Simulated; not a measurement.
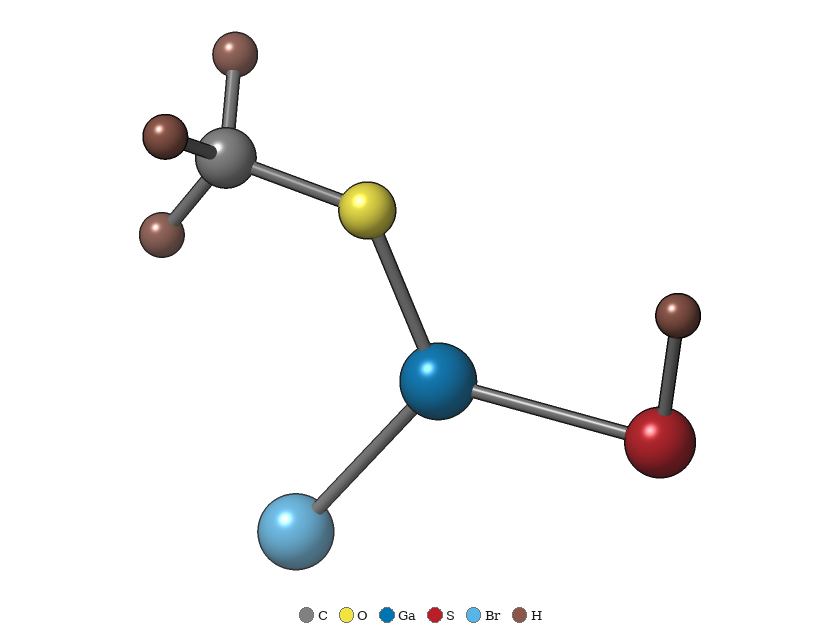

Starting geometry of the run.

Input:

```yaml
crystal:
  periodic: [false, false, false]
  atoms:
    - {symbol: C, position_ang: [1.113429, 0.987110, 0.606215]}
    - {symbol: O, position_ang: [0.435156, -0.239509, 0.457721]}
    - {symbol: Ga, position_ang: [-0.937541, -0.499482, -0.624860]}
    - {symbol: S, position_ang: [-1.847334, -2.474189, -0.716512]}
    - {symbol: Br, position_ang: [-1.708531, 1.234326, -1.885301]}
    - {symbol: H, position_ang: [1.064133, 1.305255, 1.652093]}
    - {symbol: H, position_ang: [2.165505, 0.857331, 0.334185]}
    - {symbol: H, position_ang: [0.695381, 1.787091, -0.015123]}
    - {symbol: H, position_ang: [-0.980189, -2.957933, 0.191573]}
basis:
  gaussian: {orbitals: "6-31G*"}
hamiltonian: {xc: {name: r2SCAN}}
md: {timestep: 1 fs, n_steps: 30, ensemble: nvt_langevin, temperature: 300, initial_velocities: maxwell_boltzmann, friction: 0.01, seed: 292}
```

It was started with:

```sh
dft run in.yaml --threads 2 --pin off --events-out ev --progress --plain --max-ram 32768MiB --backend cpu
```

Result (its end):

```
mean field -136392.26070469 eV, -5012.3231309026 hartree, gradient 2.4e-5 eV, S^2 0.000000; 1 other end points of the search recorded, 0 dependent functions left out
the calculation of the forces begins
reference -136392.26071776 eV, -5012.3231313830 hartree; 50, 50 occupied and 77, 77 virtual orbitals, 1438 factors
md step    30: t =    30.00 fs  T =   201.9 K  F+E_penalty+E_count = -136392.26070469 eV  E_kin = 0.234842 eV  (32 SCF iters)
Total energy: -136392.26071776 eV, -5012.3231313830 hartree
Atom 0 at     0.938134     1.080398     0.649707 Å, force     0.084925     0.847061    -0.255495 eV/Å
Atom 1 at     0.499299    -0.274763     0.467737 Å, force    -0.265875     0.526427    -0.165063 eV/Å
Atom 2 at    -0.944737    -0.498475    -0.601419 Å, force     0.728102    -0.314781     0.588800 eV/Å
Atom 3 at    -1.955383    -2.410567    -0.736690 Å, force     0.110839    -0.389478    -0.020686 eV/Å
Atom 4 at    -1.648871     1.185472    -1.900771 Å, force    -0.282039     0.575639    -0.355344 eV/Å
Atom 5 at     0.818136     1.431870     1.698637 Å, force     0.101646    -0.544799    -0.301049 eV/Å
Atom 6 at     1.997427     1.228808     0.337277 Å, force    -0.391759    -0.483302     0.275361 eV/Å
Atom 7 at     0.363105     1.802429     0.030965 Å, force     0.095198    -0.286450     0.157291 eV/Å
Atom 8 at    -0.856593    -3.073750    -0.291280 Å, force    -0.181036     0.069683     0.076185 eV/Å
Dipole moment:     0.204069     0.047643     0.142161 e Å
```

The run converged.

The run behind this (9 atoms in its input) took 2.4 min of wall time on 2 threads of AMD EPYC 7R13. The host was shared, and the program was a development build.
